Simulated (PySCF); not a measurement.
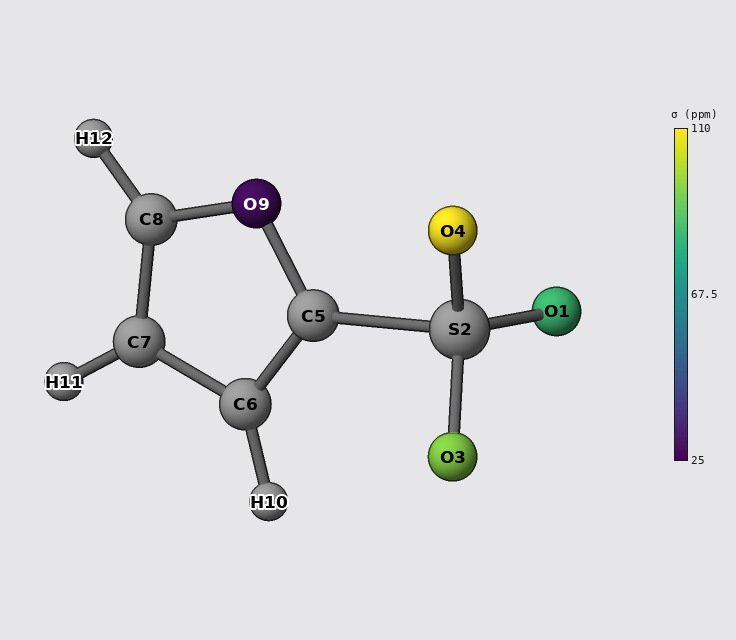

Atoms are coloured by their isotropic NMR shieldings (O only, the others grey). Charge −1, singlet. Geometry: an image of a reaction path computed with GFN2-xTB, not a minimum. Level of theory: GIAO PBE0/pcSseg-1 NMR shielding, non-relativistic, gas phase (PySCF 2.14.0).

List the isotropic NMR shieldings of the O atoms.

| atom | σ (ppm) |
| --- | --- |
| O1 | 83.5 |
| O3 | 95.0 |
| O4 | 109.4 |
| O9 | 28.2 |

Run time: the PBE0/pcSseg-1 NMR shielding run behind this (12 atoms in its input) needed 14 s of wall time on one thread of AMD EPYC 9R45, with a peak memory of 0.88 GiB. The host was shared with other jobs, which can slow a run.
